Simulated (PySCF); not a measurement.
## Electronic structure of C5H11FO2Si (SMILES C=CC[Si](F)(OC)OC) in real space

```xyz
20

C    -2.8830    0.0870    1.0651
C    -2.1448   -0.6832    0.2866
C    -0.8109   -1.2378    0.6575
Si    0.5660   -0.4196   -0.3544
F     0.2636   -0.6960   -1.9283
O     1.9389   -1.1302    0.0758
C     3.2533   -0.8635   -0.3488
O     0.7322    1.1804   -0.1979
C    -0.1740    2.2157   -0.4921
H    -3.8348    0.4778    0.7473
H    -2.5664    0.3534    2.0609
H    -2.4856   -0.9332   -0.7093
H    -0.6326   -1.0905    1.7220
H    -0.8049   -2.3112    0.4690
H     3.5045    0.1831   -0.1765
H     3.3583   -1.0855   -1.4117
H     3.9189   -1.5041    0.2289
H    -1.1152    2.0641    0.0376
H    -0.3724    2.2529   -1.5642
H     0.2840    3.1510   -0.1707
```

Geometry: GFN2-xTB.

Computed with PySCF, PBE0/pcSseg-1, SCF density, gas phase, non-relativistic.

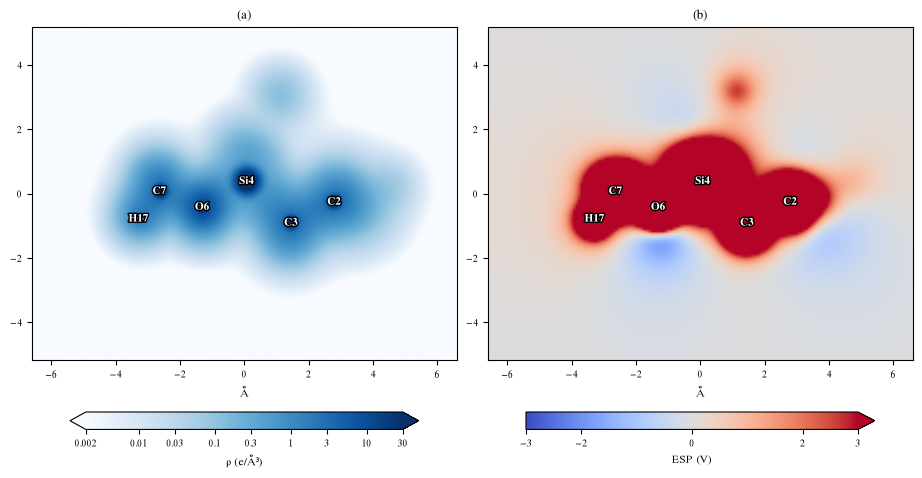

Figure 1. (a) electron density; (b) electrostatic potential on the plane of atoms Si4, O6 and C7.

Read the bonding off the picture.

Atoms in the plane: C, Si, O and H. C–O (1.41 Å): ρ at the midpoint is about 2 e/Å³, with its minimum of 1.7 e/Å³ about 0.5 Å from C. Si–O (1.60 Å): ρ at the midpoint is about 1.2 e/Å³. C–Si (1.89 Å): ρ at the midpoint is about 0.96 e/Å³. C–H (1.09 Å): ρ at the midpoint is about 2 e/Å³. C–C (1.49 Å): ρ at the midpoint is about 1.7 e/Å³. In this plane, outside the dense part of the molecule, the potential is most negative (−1.7 V) near O6.

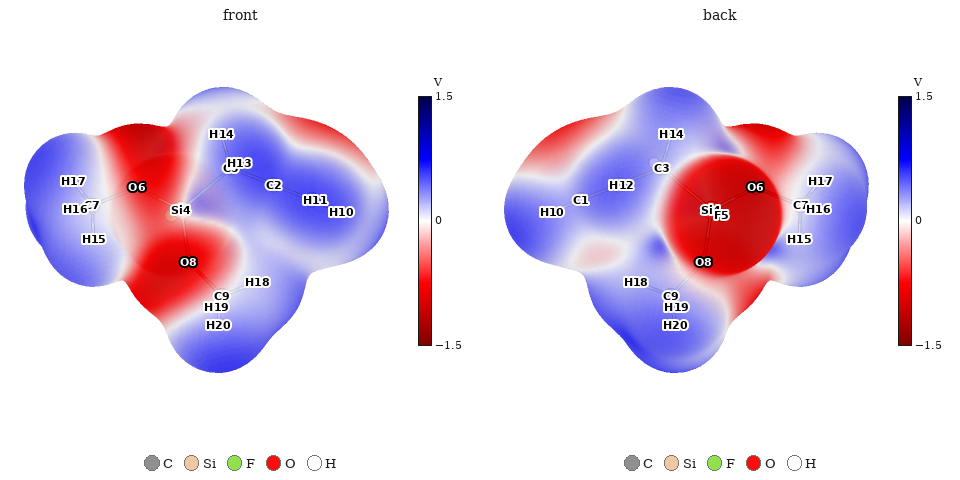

Figure 2. The molecular electrostatic potential painted on the density surface at 0.001 e/bohr³, seen from the front and from behind; red is negative and blue positive.

Which sites attract a positive test charge, and which a negative one?

A positive charge is drawn to the negative regions and a negative charge to the positive ones. The most negative region (about −1.1 V) lies over F5 and O6, the most positive (about +0.6 V) over the C and H atoms.

How polar is the molecule by this calculation?

Its dipole moment is 1.23 D.

Cost: the PBE0/pcSseg-1 NMR shielding run behind this (20 atoms in its input) took 60 s of wall time on one thread of Arm Neoverse V1, with a peak memory of 0.96 GiB. The host was shared with other jobs, which can slow a run.
